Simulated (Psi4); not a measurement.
**HF/3-21G run of C4H6O2 (methyl acrylate)**

What is the energy change on altering one bond length of C4H6O2 (methyl acrylate) at HF/3-21G? 

The calculation is run with Psi4 1.11.

5 further runs of the same task are left out: 4 that didn't finish, 1 set aside as unsound or not needed.

## 1. The molecule

C4H6O2 has 12 atoms, charge 0, and is taken as a singlet. SMILES: `C=CC(=O)OC`. The coordinates come from a PBE0-D4/def2-TZVP relaxation. This is one conformer, not always the lowest.

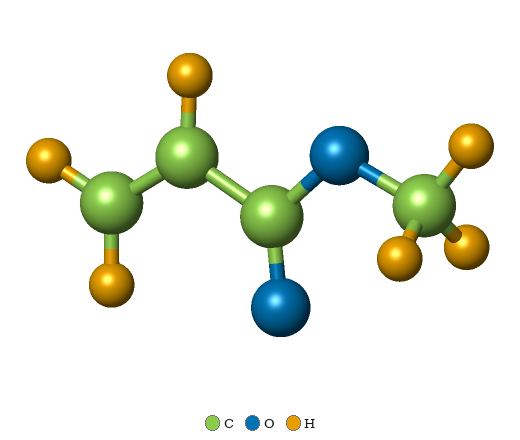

The structure, seen from a chosen angle (carbon green, oxygen blue, hydrogen amber).

## 2. Energy and gradient at HF/3-21G

Contents of c4h6o2.in:

```
memory 1600 MB

molecule system {
  0 1
  C     -2.188400     1.173500     0.033200
  C     -0.898000     1.068600     0.317400
  C     -0.132300    -0.126500    -0.095900
  O     -0.573100    -1.071600    -0.696400
  O      1.147600    -0.025700     0.290700
  C      1.973000    -1.129800    -0.060300
  H     -2.692500     0.379400    -0.506600
  H     -2.765600     2.041400     0.327700
  H     -0.356100     1.838200     0.854600
  H      1.998300    -1.261200    -1.143100
  H      2.964900    -0.893300     0.318300
  H      1.599100    -2.048400     0.394500
  symmetry c1
}

set {
  puream        true
  e_convergence 1e-09
  d_convergence 1e-08
  scf_type      pk
}

e, wfn = gradient('hf/3-21G', return_wfn=True)
oeprop(wfn, 'DIPOLE', 'QUADRUPOLE', 'MAYER_INDICES', title='HF')
print_variables()
```

Started as:

```bash
$ psi4 -n 1 c4h6o2.in c4h6o2.out
```

c4h6o2.out:

```text
Psi4 1.11 release

gradient() will perform analytic gradient computation.

   => Loading Basis Set <=

    Name: 3-21G
    Role: ORBITAL
    Keyword: BASIS

         ---------------------------------------------------------
                                   SCF
                              RHF Reference
                        1 Threads,   1525 MiB Core
         ---------------------------------------------------------

  ==> Geometry <==

    Molecular point group: c1
    Full point group: C1

    Geometry (in Angstrom), charge = 0, multiplicity = 1:

       Center              X                  Y                   Z               Mass
    ------------   -----------------  -----------------  -----------------  -----------------
         C           -2.130222931106     1.239344873147     0.078634250608    12.000000000000
         C           -0.839822931106     1.134444873147     0.362834250608    12.000000000000
         C           -0.074122931106    -0.060655126853    -0.050465749392    12.000000000000
         O           -0.514922931106    -1.005755126853    -0.650965749392    15.994914619570
         O            1.205777068894     0.040144873147     0.336134250608    15.994914619570
         C            2.031177068894    -1.063955126853    -0.014865749392    12.000000000000
         H           -2.634322931106     0.445244873147    -0.461165749392     1.007825032230
         H           -2.707422931106     2.107244873147     0.373134250608     1.007825032230
         H           -0.297922931106     1.904044873147     0.900034250608     1.007825032230
         H            2.056477068894    -1.195355126853    -1.097665749392     1.007825032230
         H            3.023077068894    -0.827455126853     0.363734250608     1.007825032230
         H            1.657277068894    -1.982555126853     0.439934250608     1.007825032230

  Running in c1 symmetry.

  Rotational constants: A =      0.34750  B =      0.07845  C =      0.06478 [cm^-1]
  Rotational constants: A =  10417.73424  B =   2351.83510  C =   1942.04261 [MHz]
  Nuclear repulsion =  228.790797060574903

  Charge       = 0
  Multiplicity = 1
  Electrons    = 46
  Nalpha       = 23
  Nbeta        = 23

  ==> Algorithm <==

  SCF Algorithm Type is PK.
  DIIS enabled.
  MOM disabled.
  Fractional occupation disabled.
  Guess Type is SAD.
  Energy threshold   = 1.00e-09
  Density threshold  = 1.00e-08
  Integral threshold = 1.00e-12

  ==> Primary Basis <==

  Basis Set: 3-21G
    Blend: 3-21G
    Number of shells: 42
    Number of basis functions: 66
    Number of Cartesian functions: 66
    Spherical Harmonics?: true
    Max angular momentum: 1

  ==> Integral Setup <==

  Using in-core PK algorithm.
   Calculation information:
      Number of atoms:                  12
      Number of AO shells:              42
      Number of primitives:             72
      Number of atomic orbitals:        66
      Number of basis functions:        66

      Integral cutoff                 1.00e-12
      Number of threads:                 1

  Performing in-core PK
  Using 4890732 doubles for integral storage.
  We computed 323764 shell quartets total.
  Whereas there are 408156 unique shell quartets.

  ==> DiskJK: Disk-Based J/K Matrices <==

    J tasked:                  Yes
    K tasked:                  Yes
    wK tasked:                  No
    Memory [MiB]:             1144
    Schwarz Cutoff:          1E-12

  Minimum eigenvalue in the overlap matrix is 8.3432830975E-03.
  Reciprocal condition number of the overlap matrix is 2.0184786168E-03.
    Using symmetric orthogonalization.

  ==> Pre-Iterations <==

  SCF Guess: Superposition of Atomic Densities via on-the-fly atomic UHF (no occupation information).

   -------------------------
    Irrep   Nso     Nmo
   -------------------------
     A         66      66
   -------------------------
    Total      66      66
   -------------------------

  ==> Iterations <==

                        Total Energy        Delta E     RMS |[F,P]|

   @RHF iter SAD:  -301.83833704020395   -3.01838e+02   0.00000e+00
   @RHF iter   1:  -302.86264169446218   -1.02430e+00   7.45295e-03 ADIIS/DIIS
   @RHF iter   2:  -302.93870065305344   -7.60590e-02   5.14300e-03 ADIIS/DIIS
   @RHF iter   3:  -302.97771931137930   -3.90187e-02   8.44255e-04 ADIIS/DIIS
   @RHF iter   4:  -302.97951456822057   -1.79526e-03   3.29924e-04 ADIIS/DIIS
   @RHF iter   5:  -302.97979313925072   -2.78571e-04   8.42087e-05 DIIS
   @RHF iter   6:  -302.97983770232509   -4.45631e-05   4.18966e-05 DIIS
   @RHF iter   7:  -302.97984836471824   -1.06624e-05   1.33231e-05 DIIS
   @RHF iter   8:  -302.97984950607730   -1.14136e-06   3.70404e-06 DIIS
   @RHF iter   9:  -302.97984956315065   -5.70734e-08   1.23002e-06 DIIS
   @RHF iter  10:  -302.97984957050085   -7.35020e-09   3.73698e-07 DIIS
   @RHF iter  11:  -302.97984957110663   -6.05780e-10   9.86333e-08 DIIS
   @RHF iter  12:  -302.97984957116967   -6.30394e-11   3.67564e-08 DIIS
   @RHF iter  13:  -302.97984957117779   -8.12861e-12   7.94856e-09 DIIS
  Energy and wave function converged.

  ==> Post-Iterations <==

    Orbital Energies [Eh]
    ---------------------

    Doubly Occupied:

       1A    -20.501132     2A    -20.447127     3A    -11.330675
       4A    -11.229228     5A    -11.200705     6A    -11.192249
       7A     -1.474708     8A     -1.370169     9A     -1.082425
      10A     -0.980111    11A     -0.851397    12A     -0.751536
      13A     -0.715600    14A     -0.673413    15A     -0.668683
      16A     -0.627699    17A     -0.581197    18A     -0.555508
      19A     -0.545186    20A     -0.512438    21A     -0.448219
      22A     -0.440681    23A     -0.394210

    Virtual:

      24A      0.110318    25A      0.281621    26A      0.285710
      27A      0.290302    28A      0.317079    29A      0.336221
      30A      0.346025    31A      0.356927    32A      0.378058
      33A      0.513594    34A      0.541449    35A      0.581658
      36A      0.623107    37A      0.909043    38A      0.913354
      39A      0.936155    40A      0.961605    41A      0.968005
      42A      1.036168    43A      1.048649    44A      1.093386
      45A      1.094914    46A      1.164276    47A      1.189372
      48A      1.290448    49A      1.309307    50A      1.309833
      51A      1.325485    52A      1.382080    53A      1.433791
      54A      1.520042    55A      1.691856    56A      1.738691
      57A      1.852182    58A      1.911619    59A      1.945959
      60A      2.003743    61A      2.018537    62A      2.084832
      63A      2.182587    64A      2.422281    65A      3.586032
      66A      3.801654

    Final Occupation by Irrep:
              A
    DOCC [    23 ]
    NA   [    23 ]
    NB   [    23 ]

  @RHF Final Energy:  -302.97984957117779

   => Energetics <=

    Nuclear Repulsion Energy =            228.7907970605749028
    One-Electron Energy =                -866.3927023008217247
    Two-Electron Energy =                 334.6220556690690842
    Total Energy =                       -302.9798495711777946

Computation Completed

Properties will be evaluated at   0.000000,   0.000000,   0.000000 [a0]

Properties computed using the SCF density matrix

 Multipole Moments:

 ------------------------------------------------------------------------------------
     Multipole            Electronic (a.u.)      Nuclear  (a.u.)        Total (a.u.)
 ------------------------------------------------------------------------------------

 L = 1.  Multiply by 2.5417464519 to convert [e a0] to [Debye]
 Dipole X            :         -0.8481573            1.0318758            0.1837186
 Dipole Y            :         -0.0011868            0.4183176            0.4171308
 Dipole Z            :         -0.2222082            0.4841016            0.2618933
 Magnitude           :                                                    0.5256793

 ------------------------------------------------------------------------------------

	total time  =          1 seconds =       0.02 minutes

         ------------------------------------------------------------
                                   SCF GRAD
         ------------------------------------------------------------

  ==> Geometry <==

    Molecular point group: c1
    Full point group: C1

    Geometry (in Angstrom), charge = 0, multiplicity = 1:

       Center              X                  Y                   Z               Mass
    ------------   -----------------  -----------------  -----------------  -----------------
         C           -2.130222931106     1.239344873147     0.078634250608    12.000000000000
         C           -0.839822931106     1.134444873147     0.362834250608    12.000000000000
         C           -0.074122931106    -0.060655126853    -0.050465749392    12.000000000000
         O           -0.514922931106    -1.005755126853    -0.650965749392    15.994914619570
         O            1.205777068894     0.040144873147     0.336134250608    15.994914619570
         C            2.031177068894    -1.063955126853    -0.014865749392    12.000000000000
         H           -2.634322931106     0.445244873147    -0.461165749392     1.007825032230
         H           -2.707422931106     2.107244873147     0.373134250608     1.007825032230
         H           -0.297922931106     1.904044873147     0.900034250608     1.007825032230
         H            2.056477068894    -1.195355126853    -1.097665749392     1.007825032230
         H            3.023077068894    -0.827455126853     0.363734250608     1.007825032230
         H            1.657277068894    -1.982555126853     0.439934250608     1.007825032230

  Nuclear repulsion =  228.790797060574903

  ==> Basis Set <==

  Basis Set: 3-21G
    Blend: 3-21G
    Number of shells: 42
    Number of basis functions: 66
    Number of Cartesian functions: 66
    Spherical Harmonics?: true
    Max angular momentum: 1

  ==> DirectJKGrad: Integral-Direct SCF Gradients <==

    Gradient:                    1
    J tasked:                  Yes
    K tasked:                  Yes
    wK tasked:                  No
    Integrals threads:           1
    Schwarz Cutoff:          1E-12

  -Total Gradient:
     Atom            X                  Y                   Z
    ------   -----------------  -----------------  -----------------
       1       -0.006163131079     0.002763960139    -0.000210125590
       2        0.008180821142    -0.010024892962    -0.002986235080
       3        0.016391936124    -0.017772021153    -0.004870205314
       4       -0.000703559265     0.005203929083     0.002496391620
       5        0.005644048596    -0.004896181998    -0.001024988432
       6       -0.023399460790     0.018921488792     0.003580119247
       7       -0.002789392813    -0.006882101310    -0.004257396726
       8       -0.003713487961     0.007436371316     0.002844494108
       9        0.003560901484     0.009066894117     0.005592477744
      10       -0.000400946248    -0.000094917481    -0.007868009749
      11        0.006813026681     0.002332823472     0.002953790715
      12       -0.003420755872    -0.006055352014     0.003749687455

	total time  =          0 seconds =       0.00 minutes

Properties will be evaluated at   0.000000,   0.000000,   0.000000 [a0]

Properties computed using the HF density matrix

 Multipole Moments:

 ------------------------------------------------------------------------------------
     Multipole            Electronic (a.u.)      Nuclear  (a.u.)        Total (a.u.)
 ------------------------------------------------------------------------------------

 L = 1.  Multiply by 2.5417464519 to convert [e a0] to [Debye]
 Dipole X            :         -0.8481573            1.0318758            0.1837186
 Dipole Y            :         -0.0011868            0.4183176            0.4171308
 Dipole Z            :         -0.2222082            0.4841016            0.2618933
 Magnitude           :                                                    0.5256793

 L = 2.  Multiply by 1.3450342976 to convert [e a0^2] to [Debye ang]
 Quadrupole XX       :       -380.5275776          358.7903361          -21.7372414
 Quadrupole XY       :        158.2352645         -163.0432554           -4.8079909
 Quadrupole XZ       :         -9.7604738            8.7126021           -1.0478717
 Quadrupole YY       :       -190.7292719          164.8587580          -25.8705139
 Quadrupole YZ       :        -39.6841301           39.0921930           -0.5919371
 Quadrupole ZZ       :        -55.7062575           27.9622217          -27.7440358
 Traceless XX        :       -171.5398752          174.9198975            3.3800223
 Traceless YY        :         18.2584304          -19.0116806           -0.7532502
 Traceless ZZ        :        153.2814448         -155.9082169           -2.6267721

 ------------------------------------------------------------------------------------

  Mayer Bond Indices:

  Irrep: 1 Size: 12 x 12

                 1                   2                   3                   4                   5

    1     0.00000000000000     1.83010818481850    -0.03277097696323     0.04265309647972     0.01259028811535
    2     1.83010818481850     0.00000000000000     0.93874478337762     0.00059266471452     0.00587664575038
    3    -0.03277097696323     0.93874478337762     0.00000000000000     1.73842546693210     0.84939806739392
    4     0.04265309647972     0.00059266471452     1.73842546693210     0.00000000000000     0.07698680906729
    5     0.01259028811535     0.00587664575038     0.84939806739392     0.07698680906729     0.00000000000000
    6     0.00133647912355     0.00782573103003    -0.01343066811474     0.01340979996012     0.78051827486211
    7     0.92115843268243    -0.02274207928830     0.00110017357345     0.01112477827283     0.00065782635079
    8     0.93407852159349    -0.01896248780210     0.00296883935105     0.00074129812621     0.00075317513743
    9    -0.01610118293071     0.91730836371237    -0.01002300657652     0.00749191155653     0.00313614291873
   10     0.00045894766918    -0.00005273889342    -0.00240077120745     0.00856904184677     0.00767046641619
   11    -0.00002917781133     0.00015105689381     0.00437549251465     0.00302751187961    -0.00427994282054
   12     0.00046222132358    -0.00005266672519    -0.00236552600590     0.00848121910557     0.00765672399123

                 6                   7                   8                   9                  10

    1     0.00133647912355     0.92115843268243     0.93407852159349    -0.01610118293071     0.00045894766918
    2     0.00782573103003    -0.02274207928830    -0.01896248780210     0.91730836371237    -0.00005273889342
    3    -0.01343066811474     0.00110017357345     0.00296883935105    -0.01002300657652    -0.00240077120745
    4     0.01340979996012     0.01112477827283     0.00074129812621     0.00749191155653     0.00856904184677
    5     0.78051827486211     0.00065782635079     0.00075317513743     0.00313614291873     0.00767046641619
    6     0.00000000000000     0.00002567304355     0.00016473021118     0.00022208074089     0.90322466089270
    7     0.00002567304355     0.00000000000000    -0.00413963230072     0.00519555293701     0.00000808749158
    8     0.00016473021118    -0.00413963230072     0.00000000000000     0.00153470100059    -0.00000026376904
    9     0.00022208074089     0.00519555293701     0.00153470100059     0.00000000000000     0.00001896709542
   10     0.90322466089270     0.00000808749158    -0.00000026376904     0.00001896709542     0.00000000000000
   11     0.92378016206699     0.00001052625386     0.00005040324301     0.00014847889421    -0.00538041539541
   12     0.90327128312222     0.00000794798675    -0.00000025176213     0.00001838634621    -0.00389322643088

                11                  12

    1    -0.00002917781133     0.00046222132358
    2     0.00015105689381    -0.00005266672519
    3     0.00437549251465    -0.00236552600590
    4     0.00302751187961     0.00848121910557
    5    -0.00427994282054     0.00765672399123
    6     0.92378016206699     0.90327128312222
    7     0.00001052625386     0.00000794798675
    8     0.00005040324301    -0.00000025176213
    9     0.00014847889421     0.00001838634621
   10    -0.00538041539541    -0.00389322643088
   11     0.00000000000000    -0.00537831451338
   12    -0.00537831451338     0.00000000000000

  Atomic Valences:

 #  #
 Irrep: 1
      1:    3.693944834100525
      2:    3.658797457588213
      3:    3.474021874274942
      4:    1.911503597941272
      5:    1.740964477182873
      6:    3.520348206938598
      7:    0.912407287003230
      8:    0.917189033028967
      9:    0.908950395694733
     10:    0.908222755715635
     11:    0.916475781205487
     12:    0.908207796438092

  Variable Map:
  ----------------------------------------------------------------------------
  "CURRENT ENERGY"           =>    -302.979849571178
  "CURRENT REFERENCE ENERGY" =>    -302.979849571178
  "DD SOLVATION ENERGY"      =>       0.000000000000
  "HF KINETIC ENERGY"        =>     302.179972245746
  "HF POTENTIAL ENERGY"      =>    -605.159821816924
  "HF TOTAL ENERGY"          =>    -302.979849571178
  "HF VIRIAL RATIO"          =>       2.002647022963
  "NUCLEAR REPULSION ENERGY" =>     228.790797060575
  "ONE-ELECTRON ENERGY"      =>    -866.392702300822
  "PCM POLARIZATION ENERGY"  =>       0.000000000000
  "PE ENERGY"                =>       0.000000000000
  "SCF ITERATION ENERGY"     =>    -302.979849571178
  "SCF ITERATIONS"           =>      13.000000000000
  "SCF TOTAL ENERGY"         =>    -302.979849571178
  "TWO-ELECTRON ENERGY"      =>     334.622055669069

  Array Variable Map:
  ----------------------------------------------------------------------------
  "CURRENT DIPOLE"           =>       0.183718563948 ... 0.261893341306 1 by 3
  "CURRENT GRADIENT"         =>      -0.006163131079 ... 0.003749687455 12 by 3
  "HF DIPOLE"                =>       0.183718563948 ... 0.261893341306 1 by 3
  "HF QUADRUPOLE"            =>     -21.737241447270 ... -27.744035813802 1 by 6
  "HF TOTAL GRADIENT"        =>      -0.006163131079 ... 0.003749687455 12 by 3
  "SCF DIPOLE"               =>       0.183718563948 ... 0.261893341306 1 by 3
  "SCF TOTAL ENERGIES"       =>    -301.838337040204 ... -302.979849571178 1 by 14
  "SCF TOTAL GRADIENT"       =>      -0.006163131079 ... 0.003749687455 12 by 3

    Psi4 run time: 0:00:01.33
```

Run time: 2.2 s. Hardware: 1 thread of Intel Xeon 6975P-C (Granite Rapids), shared host; peak memory 0.22 GiB.

[end of part 1 of 2]
